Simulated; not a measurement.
# Scatterers in a linear Ti chain, part 4 of 7

Which defect blocks the current most, and in which spin?

DFT PBEsol, plane waves, PAW; relaxation of a chain's period (the session's first sound run).

So far, conductance of the junction (G₀): step 5 (transmission, 14 atoms, cutoff 420 eV, PAW set soft 2) 0.679. Also absolute moment (μB): step 2 (relaxation of atoms and period) 3.04; step 3 (channels of the lead, other starting moments, k-mesh 1×1×31) 3.03.

### 7. Relaxing the junction, 13 atoms, cutoff 420 eV, PAW set soft 2

This step: DFT PBEsol, plane waves, PAW; relaxation of a junction in a chain, ends held.

System of this step: linear Ti chain, S placed at the side, top site. The cell holds 13 atoms: 12 Ti and 1 S. Its edges and angles: a = 7.500 Å, b = 7.500 Å, c = 31.024 Å, α = 90.0°, β = 90.0°, γ = 90.0°. Regions: held atoms, 7 atoms (7 Ti); free atoms, 6 atoms (5 Ti and 1 S). Vacuum lies along a and b. The structure's axis is c.

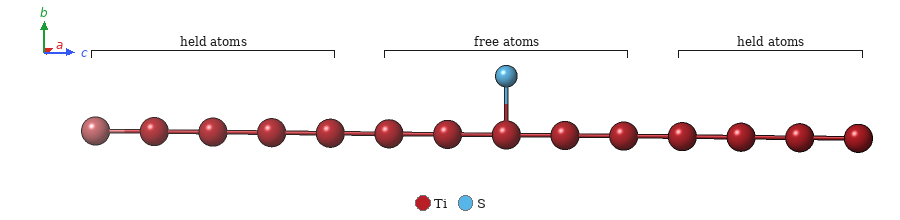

The cell of this step (titanium red, sulfur blue). Some periodic images of atoms are drawn too.

6 atoms at the defect are free to relax, while 7 stay where the perfect chain has them, so that the ends still repeat as a lead.

input.yaml reads:

```yaml
crystal:
  lattice:
    - [7.5, 0.0, 0.0]
    - [0.0, 7.5, 0.0]
    - [0.0, 0.0, 31.0240591218]
  atoms:
    - { symbol: Ti, position: [0.5, 0.5, 0.0], spin: 1.91 }
    - { symbol: Ti, position: [0.5, 0.5, 0.083333333], spin: 1.91 }
    - { symbol: Ti, position: [0.5, 0.5, 0.166666667], spin: 1.91 }
    - { symbol: Ti, position: [0.5, 0.5, 0.25], spin: 1.91 }
    - { symbol: Ti, position: [0.5, 0.5, 0.333333333], spin: 1.91 }
    - { symbol: Ti, position: [0.5, 0.5, 0.416666667], spin: 1.91 }
    - { symbol: Ti, position: [0.5, 0.5, 0.5], spin: 1.91 }
    - { symbol: Ti, position: [0.5, 0.5, 0.583333333], spin: 1.91 }
    - { symbol: Ti, position: [0.5, 0.5, 0.666666667], spin: 1.91 }
    - { symbol: Ti, position: [0.5, 0.5, 0.75], spin: 1.91 }
    - { symbol: Ti, position: [0.5, 0.5, 0.833333333], spin: 1.91 }
    - { symbol: Ti, position: [0.5, 0.5, 0.916666667], spin: 1.91 }
    - { symbol: S, position: [0.5, 0.842733333, 0.5] }
magnetization:
  spin_polarized: true
kpoints:
  mp_grid: { grid: [1, 1, 2] }
scf:
  occupations: { method: fermi_dirac, width: 0.05 }
hamiltonian:
  xc: pbesol
relax:
  constraints: [{ sites: [0, 1, 2, 3, 9, 10, 11] }]
  f_tol: 0.03
  max_steps: 40
```

On the command line:

```
dft run input.yaml --threads 4 --pin off --max-ram 8192MiB --backend cpu --events-out ev --progress --plain --runs-dir out
```

Numbers of over 12 decimals in the logs are rounded to 6 here.

Log:

```text
[...]
Crystal: 13 atoms, lattice volume = 1745.103 Å³
Basis set: ecut = 420 eV, 34151 PW (Γ), exchange–correlation on 108×108×432 points (8 copies of the dense FFT grid, shifted against one another)
Bands: 104, of which v1, the nominal top of the filled ones, is band 75 counted from 1 (74 counted from 0)
Symmetry: 4 space group operations
[...]
k-points: 2
[...]
Starting moments: Σ|m| = 22.92 μB on 12 of 13 sites
[...]
SCF iter   1: F=—  HF=-30520.311867 eV  |F-HF|=—  |Δ(HF+E_count)|=         —  Δρ=1.25e-2 (↑1.12e-2 ↓1.25e-2)  dr2=2.57e1  dr2_m=1.63e-1  M=23.856 μB ∫|m|=23.954 μB  β_m=0.30  ethr=3.10e-3  ⟨swp⟩=7.8  Hψ=1734  notcnv=0
[...]
SCF iter  19: F=-30525.255796 eV  HF=-30525.255798 eV  |F-HF|=2.79e-6  |Δ(HF+E_count)|=   2.16e-6  Δρ=8.77e-6 (↑8.77e-6 ↓1.96e-6)  dr2=3.22e-6  dr2_m=3.52e-7  M=34.942 μB ∫|m|=35.416 μB  ethr=2.34e-9  ⟨swp⟩=2.2  Hψ=1309  notcnv=0
at 2 of the mixer's solves, the last at iteration 12, it left a direction of its history that read negative out of its fit and stepped the other way along it
SCF 1 converged in 19 iterations: F = -30525.255796 eV  dr2 = 3.22e-6
[...]
relax step   1: F+E_penalty+E_count = -30525.25579559 eV  Δ(F+E_penalty+E_count) = +0.000e0 eV  max|allowed force component| = 3.748e0 eV/Å  Δτ_max = 0.0000 Å  (19 SCF iters, dr2 threshold 2.25e-5 eV, accepted)
[...]
SCF iter   7: F=-30526.174299 eV  HF=-30526.174342 eV  |F-HF|=4.31e-5  |Δ(HF+E_count)|=   3.18e-5  Δρ=4.15e-5 (↑4.15e-5 ↓8.86e-6)  dr2=5.58e-5  dr2_m=7.67e-6  M=34.907 μB ∫|m|=35.181 μB  ethr=4.89e-8  ⟨swp⟩=3.8  Hψ=1586  notcnv=0
SCF 2 converged in 7 iterations: F = -30526.174299 eV  dr2 = 5.58e-5
[...]
relax step   2: F+E_penalty+E_count = -30526.17429857 eV  Δ(F+E_penalty+E_count) = -9.185e-1 eV  max|allowed force component| = 2.705e0 eV/Å  Δτ_max = 0.1945 Å  (7 SCF iters, dr2 threshold 1.00e-4 eV, accepted)
SCF iter   1: F=—  HF=-30526.404864 eV  |F-HF|=—  |Δ(HF+E_count)|=         —  Δρ=2.60e-3 (↑2.60e-3 ↓2.09e-3)  dr2=5.76e-1  dr2_m=3.25e-2  M=34.874 μB ∫|m|=35.186 μB  β_m=0.30  ethr=3.00e-3  ⟨swp⟩=3.8  Hψ=994  notcnv=0  defer=14
[...]
SCF iter   8: F=-30526.512568 eV  HF=-30526.512576 eV  |F-HF|=8.65e-6  |Δ(HF+E_count)|=   1.68e-5  Δρ=2.24e-5 (↑2.24e-5 ↓6.29e-6)  dr2=1.37e-5  dr2_m=2.44e-6  M=34.853 μB ∫|m|=35.028 μB  ethr=1.64e-8  ⟨swp⟩=2.5  Hψ=1394  notcnv=0
SCF 3 converged in 8 iterations: F = -30526.512568 eV  dr2 = 1.37e-5
relax step   3: F+E_penalty+E_count = -30526.51256765 eV  Δ(F+E_penalty+E_count) = -3.383e-1 eV  max|allowed force component| = 2.101e0 eV/Å  Δτ_max = 0.1946 Å  (8 SCF iters, dr2 threshold 1.00e-4 eV, accepted)
[... from here on, the SCF cycles and remarks between the steps are left out ...]
relax step   4: F+E_penalty+E_count = -30526.97390668 eV  Δ(F+E_penalty+E_count) = -4.613e-1 eV  max|allowed force component| = 7.974e-1 eV/Å  Δτ_max = 0.1944 Å  (8 SCF iters, dr2 threshold 1.00e-4 eV, accepted)
relax step   5: F+E_penalty+E_count = -30527.44635329 eV  Δ(F+E_penalty+E_count) = -4.724e-1 eV  max|allowed force component| = 5.904e-1 eV/Å  Δτ_max = 0.1908 Å  (8 SCF iters, dr2 threshold 9.15e-5 eV, accepted)
relax step   6: F+E_penalty+E_count = -30527.87163090 eV  Δ(F+E_penalty+E_count) = -4.253e-1 eV  max|allowed force component| = 5.612e-1 eV/Å  Δτ_max = 0.1950 Å  (8 SCF iters, dr2 threshold 5.02e-5 eV, accepted)
relax step   7: F+E_penalty+E_count = -30528.19729710 eV  Δ(F+E_penalty+E_count) = -3.257e-1 eV  max|allowed force component| = 5.737e-1 eV/Å  Δτ_max = 0.1950 Å  (11 SCF iters, dr2 threshold 1.00e-4 eV, accepted)
relax step   8: F+E_penalty+E_count = -30528.39392135 eV  Δ(F+E_penalty+E_count) = -1.966e-1 eV  max|allowed force component| = 2.672e-1 eV/Å  Δτ_max = 0.1950 Å  (19 SCF iters, dr2 threshold 1.00e-4 eV, accepted)
relax step   9: F+E_penalty+E_count = -30528.47912217 eV  Δ(F+E_penalty+E_count) = -8.520e-2 eV  max|allowed force component| = 1.821e-1 eV/Å  Δτ_max = 0.1953 Å  (11 SCF iters, dr2 threshold 1.55e-5 eV, accepted)
relax step  10: F+E_penalty+E_count = -30528.52602377 eV  Δ(F+E_penalty+E_count) = -4.690e-2 eV  max|allowed force component| = 3.092e-1 eV/Å  Δτ_max = 0.2000 Å  (10 SCF iters, dr2 threshold 7.19e-6 eV, accepted)
relax step  11: F+E_penalty+E_count = -30528.59988399 eV  Δ(F+E_penalty+E_count) = -7.386e-2 eV  max|allowed force component| = 3.674e-1 eV/Å  Δτ_max = 0.1950 Å  (9 SCF iters, dr2 threshold 4.44e-5 eV, accepted)
relax step  12: F+E_penalty+E_count = -30528.62807061 eV  Δ(F+E_penalty+E_count) = -2.819e-2 eV  max|allowed force component| = 3.184e-1 eV/Å  Δτ_max = 0.1913 Å  (8 SCF iters, dr2 threshold 1.00e-4 eV, accepted)
relax step  13: F+E_penalty+E_count = -30528.64386492 eV  Δ(F+E_penalty+E_count) = -1.579e-2 eV  max|allowed force component| = 1.577e-1 eV/Å  Δτ_max = 0.1950 Å  (9 SCF iters, dr2 threshold 7.61e-5 eV, accepted)
relax step  14: F+E_penalty+E_count = -30528.65457254 eV  Δ(F+E_penalty+E_count) = -1.071e-2 eV  max|allowed force component| = 8.243e-2 eV/Å  Δτ_max = 0.1141 Å  (10 SCF iters, dr2 threshold 6.09e-6 eV, accepted)
relax step  15: F+E_penalty+E_count = -30528.66041245 eV  Δ(F+E_penalty+E_count) = -5.840e-3 eV  max|allowed force component| = 1.875e-2 eV/Å  Δτ_max = 0.1726 Å  (11 SCF iters, dr2 threshold 1.67e-6 eV, accepted)
relax step  16: F+E_penalty+E_count = -30528.66041298 eV  Δ(F+E_penalty+E_count) = -5.242e-7 eV  max|allowed force component| = 1.866e-2 eV/Å  Δτ_max = 0.0000 Å  (3 SCF iters, accepted)
relax step  17: F+E_penalty+E_count = -30528.66792508 eV  Δ(F+E_penalty+E_count) = -7.512e-3 eV  max|allowed force component| = 8.671e-2 eV/Å  Δτ_max = 0.1946 Å  (13 SCF iters, accepted)
relax step  18: F+E_penalty+E_count = -30528.86637147 eV  Δ(F+E_penalty+E_count) = -1.984e-1 eV  max|allowed force component| = 6.292e-1 eV/Å  Δτ_max = 0.1919 Å  (22 SCF iters, dr2 threshold 7.45e-6 eV, accepted)
relax step  19: F+E_penalty+E_count = -30529.14529983 eV  Δ(F+E_penalty+E_count) = -2.789e-1 eV  max|allowed force component| = 7.047e-1 eV/Å  Δτ_max = 0.1945 Å  (10 SCF iters, dr2 threshold 1.00e-4 eV, accepted)
relax step  20: F+E_penalty+E_count = -30529.62024944 eV  Δ(F+E_penalty+E_count) = -4.749e-1 eV  max|allowed force component| = 1.027e0 eV/Å  Δτ_max = 0.1946 Å  (14 SCF iters, dr2 threshold 1.00e-4 eV, accepted)
relax step  21: F+E_penalty+E_count = -30530.16471789 eV  Δ(F+E_penalty+E_count) = -5.445e-1 eV  max|allowed force component| = 8.806e-1 eV/Å  Δτ_max = 0.1905 Å  (20 SCF iters, dr2 threshold 1.00e-4 eV, accepted)
relax step  22: F+E_penalty+E_count = -30530.47000126 eV  Δ(F+E_penalty+E_count) = -3.053e-1 eV  max|allowed force component| = 1.531e0 eV/Å  Δτ_max = 0.1950 Å  (20 SCF iters, dr2 threshold 1.00e-4 eV, accepted)
relax step  23: F+E_penalty+E_count = -30530.74097471 eV  Δ(F+E_penalty+E_count) = -2.710e-1 eV  max|allowed force component| = 5.310e-1 eV/Å  Δτ_max = 0.1948 Å  (20 SCF iters, dr2 threshold 1.00e-4 eV, accepted)
relax step  24: F+E_penalty+E_count = -30530.73322641 eV  Δ(F+E_penalty+E_count) = +7.748e-3 eV  max|allowed force component| = 9.192e-1 eV/Å  Δτ_max = 0.0972 Å  (18 SCF iters, dr2 threshold 3.39e-5 eV, rejected (line search))
relax step  25: F+E_penalty+E_count = -30530.78775502 eV  Δ(F+E_penalty+E_count) = -4.678e-2 eV  max|allowed force component| = 1.442e-1 eV/Å  Δτ_max = 0.0486 Å  (25 SCF iters, accepted)
relax step  26: F+E_penalty+E_count = -30530.79068166 eV  Δ(F+E_penalty+E_count) = -2.927e-3 eV  max|allowed force component| = 1.823e-1 eV/Å  Δτ_max = 0.0600 Å  (20 SCF iters, dr2 threshold 1.53e-6 eV, accepted)
relax step  27: F+E_penalty+E_count = -30530.79521920 eV  Δ(F+E_penalty+E_count) = -4.538e-3 eV  max|allowed force component| = 5.280e-2 eV/Å  Δτ_max = 0.0587 Å  (19 SCF iters, dr2 threshold 2.45e-6 eV, accepted)
relax step  28: F+E_penalty+E_count = -30530.79770746 eV  Δ(F+E_penalty+E_count) = -2.488e-3 eV  max|allowed force component| = 4.189e-2 eV/Å  Δτ_max = 0.0887 Å  (26 SCF iters, accepted)
relax step  29: F+E_penalty+E_count = -30530.80156698 eV  Δ(F+E_penalty+E_count) = -3.860e-3 eV  max|allowed force component| = 1.198e-1 eV/Å  Δτ_max = 0.1960 Å  (29 SCF iters, accepted)
relax step  30: F+E_penalty+E_count = -30530.80470975 eV  Δ(F+E_penalty+E_count) = -3.143e-3 eV  max|allowed force component| = 9.585e-2 eV/Å  Δτ_max = 0.1901 Å  (19 SCF iters, dr2 threshold 9.03e-6 eV, accepted)
relax step  31: F+E_penalty+E_count = -30530.80603418 eV  Δ(F+E_penalty+E_count) = -1.324e-3 eV  max|allowed force component| = 2.544e-2 eV/Å  Δτ_max = 0.1101 Å  (16 SCF iters, dr2 threshold 5.88e-6 eV, accepted)
relax step  32: F+E_penalty+E_count = -30530.80604105 eV  Δ(F+E_penalty+E_count) = -6.875e-6 eV  max|allowed force component| = 2.561e-2 eV/Å  Δτ_max = 0.0000 Å  (14 SCF iters, accepted)
relax step  33: F+E_penalty+E_count = -30530.80611514 eV  Δ(F+E_penalty+E_count) = -7.409e-5 eV  max|allowed force component| = 7.511e-2 eV/Å  Δτ_max = 0.1951 Å  (31 SCF iters, accepted)
relax step  34: F+E_penalty+E_count = -30530.80644500 eV  Δ(F+E_penalty+E_count) = -3.299e-4 eV  max|allowed force component| = 1.065e-2 eV/Å  Δτ_max = 0.0582 Å  (17 SCF iters, dr2 threshold 5.64e-6 eV, accepted)
[...]
SCF iter   9: F=-30530.806451 eV  HF=-30530.806451 eV  |F-HF|=3.16e-8  |Δ(HF+E_count)|=   4.69e-9  Δρ=8.82e-7 (↑8.82e-7 ↓2.52e-7)  dr2=3.62e-8  dr2_m=3.28e-9  M=23.343 μB ∫|m|=23.833 μB  ethr=2.03e-11  ⟨swp⟩=1.5  Hψ=1002  notcnv=0
[...]
SCF 35 converged in 9 iterations: F = -30530.806451 eV  dr2 = 3.62e-8
relax step  35: F+E_penalty+E_count = -30530.80645135 eV  Δ(F+E_penalty+E_count) = -6.348e-6 eV  max|allowed force component| = 1.099e-2 eV/Å  Δτ_max = 0.0000 Å  (9 SCF iters, accepted)
[...]
an SCF from ferrimagnetic starting moments (2.10, 2.14, 2.08, 2.16, 1.91, 1.91, 1.91, -1.91, -1.91, 2.16, 2.08, 2.14, 0.00 Bohr magnetons, atom by atom) was not made, so that it is not known whether that order lies lower: the deck asks for what bars it, or types moments that do (magnetization.spin_polarized, in the input reference, names some of the keys), or the run goes by scf.lower_state_search: light, the default, which as a rule tries one only behind a close that has lost an order of both signs, or on which an open d or half-filled 4f shell of a PAW file has lost a moment that was set nearer to Hund's than to what is left; [rest of the remark cut]
SCF converged after 9 iterations
Magnetization: 23.3434 μB (86.6717 up, 63.3283 down)
Absolute magnetization: 23.8440 μB (∫|ρ↑−ρ↓|, with the PAW one-centre terms)
[...]
Per-site moments (μB) at R_I (Å): [(1.918068, 1.066452), (1.948759, 1.066452), (1.896529, 1.066452), (1.975487, 1.066452), (0.269306, 0.792960), (0.290755, 0.792960), (-0.028825, 0.953973), (0.290755, 0.792960), (0.269306, 0.792960), (1.975487, 1.066452), (1.896529, 1.066452), (1.948759, 1.066452), (-0.013329, 0.946208)]
Free energy (F): -30530.806451 eV
[...]
Internal energy: -30530.627373 eV  (E = F + TS)
E sigma→0 (E₀):  -30530.716912 eV
Entropy (-TS):   -0.179079 eV (-13.775 meV/atom)
Fermi energy:    -1.172931 eV
[...]
--- Forces (eV/Å), atoms counted from 1 ---
  atom   1  Ti    -0.00000000     0.00068135    -0.00000000
  atom   2  Ti     0.00000000    -0.00023408    -0.04263511
  atom   3  Ti    -0.00000000     0.00018097     0.76307322
  atom   4  Ti     0.00000000    -0.00038300    -0.50116395
  atom   5  Ti     0.00000000    -0.00528010    -0.00509967
  atom   6  Ti    -0.00000000    -0.00529494     0.00718295
  atom   7  Ti    -0.00000000     0.01098586     0.00000000
  atom   8  Ti     0.00000000    -0.00529494    -0.00718295
  atom   9  Ti    -0.00000000    -0.00528010     0.00509967
  atom  10  Ti    -0.00000000    -0.00038300     0.50116395
  atom  11  Ti     0.00000000     0.00018097    -0.76307322
  atom  12  Ti    -0.00000000    -0.00023408     0.04263511
  atom  13  S      0.00000000     0.01027172     0.00000000
  max |Σ_I F_I| component: 8.34e-5 eV/Å
--- Band table (eV) ---
  k-point 0 ↑: bands = [... 71 lower, -1.8378, -1.8131, -1.7200, -1.6777, -1.6523, -1.6515, -1.5991, -1.5437, ... 25 higher]
  k-point 1 ↑: bands = [... 71 lower, -1.8772, -1.8012, -1.7207, -1.6523, -1.6507, -1.5992, -1.5961, -1.5437, ... 25 higher]
  k-point 0 ↓: bands = [... 71 lower, -0.5259, -0.5253, -0.5180, -0.4798, -0.2070, -0.2059, -0.1259, -0.1069, ... 25 higher]
  k-point 1 ↓: bands = [... 71 lower, -0.5260, -0.5254, -0.5110, -0.4730, -0.2436, -0.2074, -0.2067, -0.1233, ... 25 higher]
--- Relaxed structure (35 steps of the walk, 34 accepted, 0 SCFs on fresh bases) ---
  F+E_penalty+E_count = -30530.80645135 eV   max|allowed force component| = 1.099e-2 eV/Å
  atoms:
    - { symbol: Ti, position: [0.5, 0.5, 0.0] }
    - { symbol: Ti, position: [0.5, 0.5, 0.083333] }
    - { symbol: Ti, position: [0.5, 0.5, 0.166666667] }
    - { symbol: Ti, position: [0.5, 0.5, 0.250000] }
    - { symbol: Ti, position: [0.5, 0.387431, 0.424064] }
    - { symbol: Ti, position: [0.5, 0.643043, 0.428634] }
    - { symbol: Ti, position: [0.5, 0.414639, 0.500000] }
    - { symbol: Ti, position: [0.5, 0.643043, 0.571366] }
    - { symbol: Ti, position: [0.5, 0.387431, 0.575936] }
    - { symbol: Ti, position: [0.5, 0.5, 0.75] }
    - { symbol: Ti, position: [0.5, 0.5, 0.833333] }
    - { symbol: Ti, position: [0.5, 0.5, 0.916667] }
    - { symbol: S, position: [0.5, 0.722994, 0.500000] }
```

The job ended after 4.2 min (4 threads of AMD EPYC 9R45, shared host; peak memory 3.5 GiB; 15 min of CPU time).

Step by step (22 of 35):

```
step  energy less that of the first step (eV)  largest force component (eV/Å)
   1                                   0.0000                          3.7477
   3                                  -1.2568                          2.1013
   4                                  -1.7181                          0.7974
   6                                  -2.6158                          0.5612
   7                                  -2.9415                          0.5737
   9                                  -3.2233                          0.1821
  11                                  -3.3441                          0.3674
  12                                  -3.3723                          0.3184
  14                                  -3.3988                          0.0824
  16                                  -3.4046                          0.0187
  17                                  -3.4121                          0.0867
  19                                  -3.8895                          0.7047
  20                                  -4.3645                          1.0266
  22                                  -5.2142                          1.5305
  24                                  -5.4774                          0.9192
  25                                  -5.5320                          0.1442
  27                                  -5.5394                          0.0528
  29                                  -5.5458                          0.1198
  30                                  -5.5489                          0.0958
  32                                  -5.5502                          0.0256
  33                                  -5.5503                          0.0751
  35                                  -5.5507                          0.0110
```

Relaxation step 24 was tried and not accepted.

The run keeps the 4 symmetry operations that it works with, so distortions that break them were not tested.

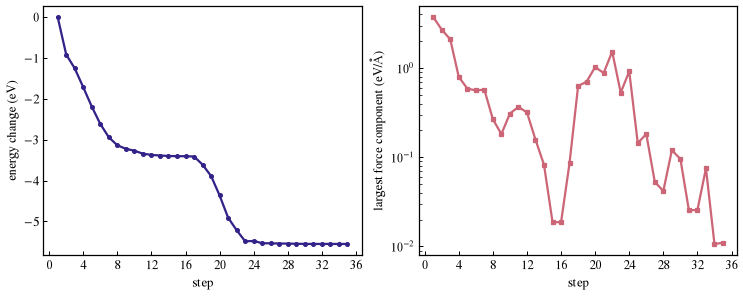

Energy and largest force along the relaxation.

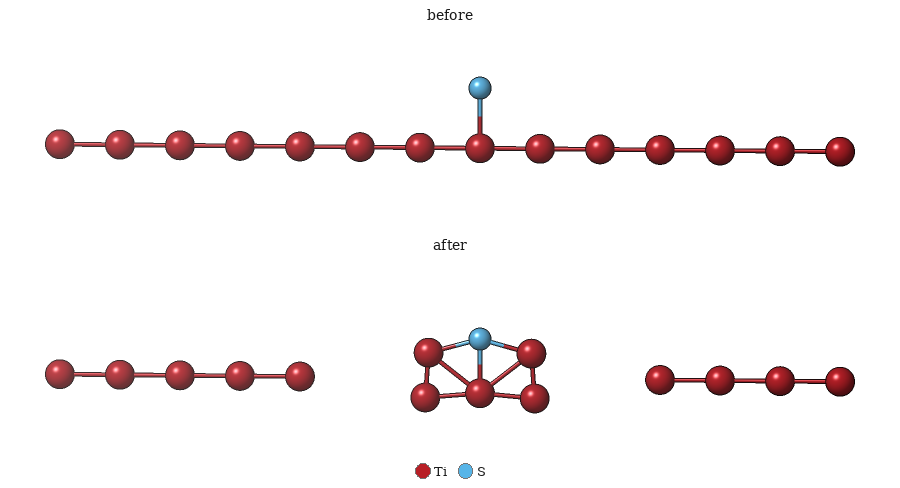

The structure before and after the relaxation, drawn at the same scale.

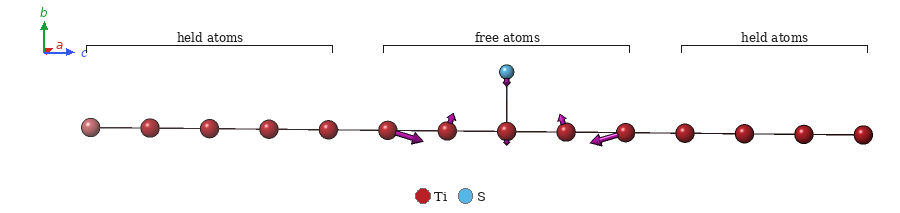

Displacements in the relaxation, scaled; the longest in the cell stands for 2.94 Å. Some periodic images of atoms are drawn too.

The atoms that moved most (Å):

| atom | dx | dy | dz | length |
| --- | --- | --- | --- | --- |
| Ti9 | 0.000 | -0.844 | -2.815 | 2.939 |
| Ti5 | 0.000 | -0.844 | 2.815 | 2.939 |
| Ti8 | 0.000 | 1.073 | -0.371 | 1.135 |
| Ti6 | 0.000 | 1.073 | 0.371 | 1.135 |
| S13 | 0.000 | -0.898 | 0.000 | 0.898 |
| Ti7 | 0.000 | -0.640 | 0.000 | 0.640 |

Numbers from this step:

```
energy at zero smearing : -30530.7169 eV
total moment            : 23.34 μB
absolute moment         : 23.84 μB
```

Site moment by atom:

```csv
atom,site moment (μB)
Ti1,1.92
Ti2,1.95
Ti3,1.90
Ti4,1.98
Ti5,0.27
Ti6,0.29
Ti7,-0.03
Ti8,0.29
Ti9,0.27
Ti10,1.98
Ti11,1.90
Ti12,1.95
S13,-0.01
```

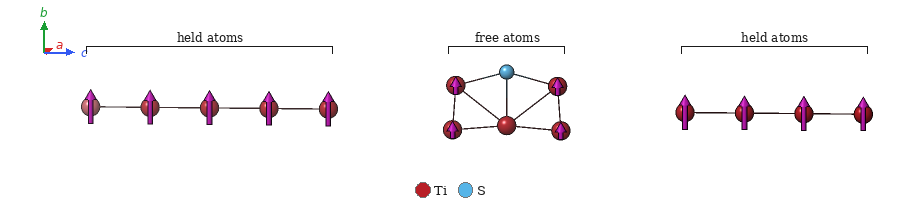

Site moment as arrows, the longest 1.98 μB. Up and down stand for the sign. Arrows give size and sign along the axis of quantisation, drawn up and down the page. Each arrow also spans its atom, so small moments look longer than they are. Some periodic images of atoms are drawn too.

The largest force component on a free atom ends at 0.011 eV/Å, under the limit of 0.03. S ends nearest to Ti at 2.29 Å, Ti at 2.29 Å and Ti at 2.31 Å. 5 atoms of the wire itself, hydrogen apart, moved by over 0.45 Å, up to 2.94 Å.

(Part 4 of 7 ends here.)

[Logs are printed without paths, hosts, clocks, repeated set-up lines and the standing remarks that a program may print on its own settings, such as how far it seeks lower states.]

[Hosts, paths, dates, database ids (printed as entryN), source tags and the programs' standing remarks are cut or masked in the printed files.]
